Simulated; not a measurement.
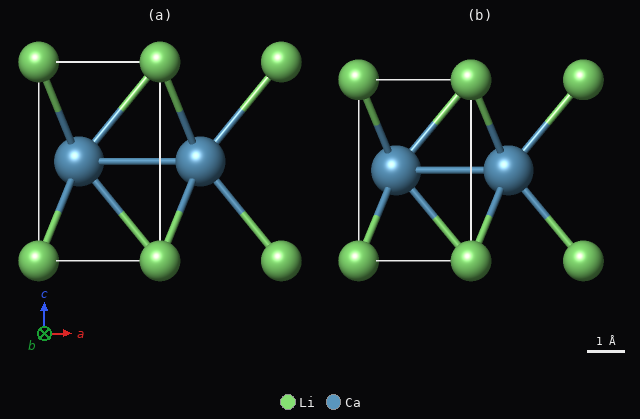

The structure of crystalline LiCa (a generated structure, set up in P-6m2) before (left) and after (right) a relaxation, at one scale.

Style: ball-and-stick. Shown: the cell of the calculation, repeated 2 × 1 × 1 with one cell outlined, along the b axis.

The run lets cell and atoms move.

These are results of an electronic-structure code, Kohn-Sham DFT of a periodic cell, PBE, built-in PAW, not measurements.

Input
```yaml
crystal:
  lattice:
    - [3.79269, 0.0, 0.0]
    - [-1.89634, 3.28457, 0.0]
    - [0.0, 0.0, 5.38518]
  atoms:
    - { symbol: Li, position: [0.0, 0.0, 0.0] }
    - { symbol: Ca, position: [0.33333, 0.66667, 0.5] }
hamiltonian:
  xc: pbe
  pseudopotentials: { kind: paw }
kpoints:
  mp_grid: { grid: [8, 8, 5] }
scf:
  occupations: { method: fermi_dirac, width: 0.05 }
output:
  forces: true
  stress: true
  eigenvalues: true
  write_density: true
  write_potential: true
  elf: true
  volumetric_format: npy
relax:
  f_tol: 0.01
  max_steps: 40
  cell: { stress_tol: 0.05, p_target: 5.0 }
```

Command:
```bash
dft run input.yaml --threads 2 --pin off --max-ram 5632MiB --backend cpu --events-out ev --progress --plain --runs-dir out
```

Summarise the run.

After 4 accepted moves (5 points after the start) the energy has risen by 0.194 eV per cell of the calculation. With the target pressure of 5 GPa, the enthalpy E + pV changes by −0.264 eV per cell of the calculation. All forces vanish by symmetry, so only the cell relaxes. Pressure: −0.02 GPa at the start and 5.00 GPa at the end. The SCF was repeated once at an unchanged geometry on a basis and grid sized afresh for the cell, which shifted the energy by 0.3 meV per cell of the calculation at most. The atoms keep their places relative to the cell (all moves are under 0.005 Å). The volume changes by −21.9 %, with a = b 3.793 → 3.513 Å (−7.4 %), c 5.385 → 4.902 Å (−9.0 %). Near-neighbour distances that change, for instance: Ca–Li 3.471 → 3.181 Å, Ca–Ca 3.793 → 3.513 Å. The space group stays P-6m2 (No. 187). The run took 6.5 s on 2 threads of Arm Neoverse V2, on a shared host, peak memory 0.33 GiB.
